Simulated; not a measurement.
# 66SiO₂–14Na₂O–14Li₂O–6Al₂O₃ (mol %) glass: distribution of bond angles

A 66SiO₂–14Na₂O–14Li₂O–6Al₂O₃ (mol %) glass at 2.50 g/cm³. 109 atoms were held at 4000 K as a melt, then quenched to 300 K at 50 K/ps, with the pair potential of Pedone and co-workers (2006). After that the atoms were relaxed with PBEsol in the fixed cell.

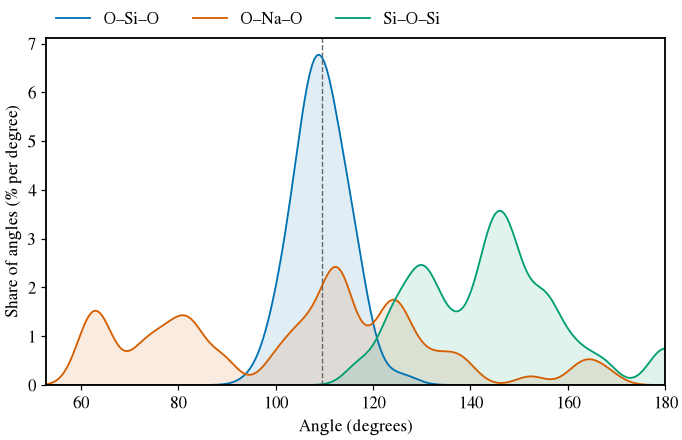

The O–Si–O angles average 109.4° with a standard deviation of 5.3°; every Si atom has four neighbours, and a regular tetrahedron has 109.5° (dashed). The O–Na–O angles average 104.4° with a standard deviation of 27.4°; 4 of the 10 Na atoms have five neighbours, 3 three, 2 four and 1 six, counted to 2.7 Å. The Si–O–Si angles average 143.1° with a standard deviation of 13.8°. The curves are smoothed by 3°.

Values given without a source come from calculations.

The run (relaxation of atoms, PBEsol, Na10Li10Al4Si23O62, 109 atoms, k-mesh 1×1×1, cutoff 420 eV) took 3.9 min on 4 threads of Arm Neoverse V1, shared host.
